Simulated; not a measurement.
System: TlWF6.

Input file:

```
crystal:
  lattice:
    - [0.0, 4.7576978246, 4.7576978246]
    - [4.7576978246, 0.0, 4.7576978246]
    - [4.7576978246, 4.7576978246, 0.0]
  atoms:
    - { symbol: Tl, position: [0.5, 0.5, 0.5] }
    - { symbol: W, position: [0.0, 0.0, 0.0], spin: 0.49 }
    - { symbol: F, position: [0.7989842003, 0.2010157997, 0.2010157997] }
    - { symbol: F, position: [0.2010157997, 0.7989842003, 0.7989842003] }
    - { symbol: F, position: [0.2010157997, 0.7989842003, 0.2010157997] }
    - { symbol: F, position: [0.7989842003, 0.2010157997, 0.7989842003] }
    - { symbol: F, position: [0.2010157997, 0.2010157997, 0.7989842003] }
    - { symbol: F, position: [0.7989842003, 0.7989842003, 0.2010157997] }
basis:
  ecutwfc: 420
kpoints:
  mp_grid: { grid: [8, 8, 8] }
hamiltonian:
  xc: pbe
scf:
  occupations: { method: gaussian, width: 0.1 }
output:
  forces: true
  stress: true
  eigenvalues: true
  populations: true
  write_density: true
  write_potential: true
  elf: true
  volumetric_format: npy
magnetization:
  spin_polarized: true
relax:
  adjacent_minimum: "off"
  f_tol: 0.01
  max_steps: 80
  cell: { stress_tol: 0.05 }
```

Launched as:

```sh
dft run input.yaml --threads 1 --pin off --max-ram 2048MiB --backend cpu --events-out ev --progress --plain --runs-dir out
```

Below, planes, directions and counts refer to the conventional cell (a = 9.54 Å, b = 9.54 Å, c = 9.54 Å, α = 90.00°, β = 90.00°, γ = 90.00°).

The fields are those of the relaxed geometry.

Space group Fm-3m; a structure generated by program, which may or may not match a known phase; spin-polarised.

Level of theory: DFT PBE, scalar-relativistic, plane waves, PAW.

What can the converged valence pseudo-density, electron localisation function and spin density tell about the bonding?

W–F (1.91 Å): ρ is about 1 e/Å³ halfway; the ELF peaks at about 0.80 in the valence shell of F, 0.6 Å from its nucleus, and drops to about 0.20 between the two atoms: no localised pair shows between them.
Tl–F (2.86 Å): ρ is about 0.13 e/Å³ halfway, with its minimum of 0.11 e/Å³ about 1.6 Å from Tl; the ELF is about 0.10 at the midpoint; no localised pair shows between them.
The largest spin moments sit on W: +0.4 μB (×4) in one cell of 32 atoms: parallel main moments, as they must be, since the calculation's own cell holds one magnetic site. The cell of the calculation (8 atoms) carries 1.0 μB of net spin moment.

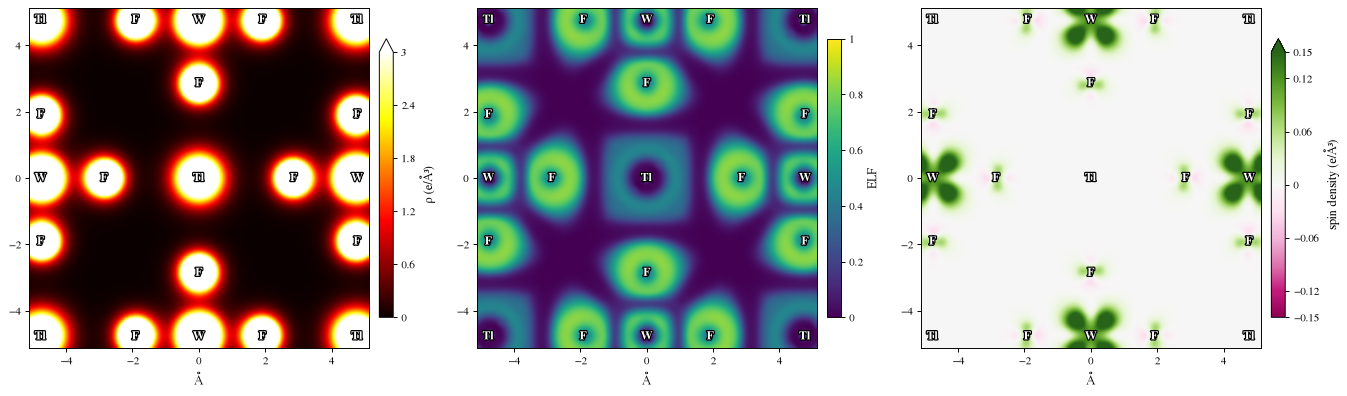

Computed valence pseudo-density, electron localisation function and spin density on the (001) plane of the conventional cell, in this order. 

Core electrons are frozen (PAW), and the valence fields are smoothed inside the atomic spheres.

Cost: the PBE cell relaxation behind this (8 atoms in its input) took 2.5 min (wall time) on one thread of Arm Neoverse V1, with a peak memory of 0.75 GiB. The host was shared, so the time is rough. The program was a development build.
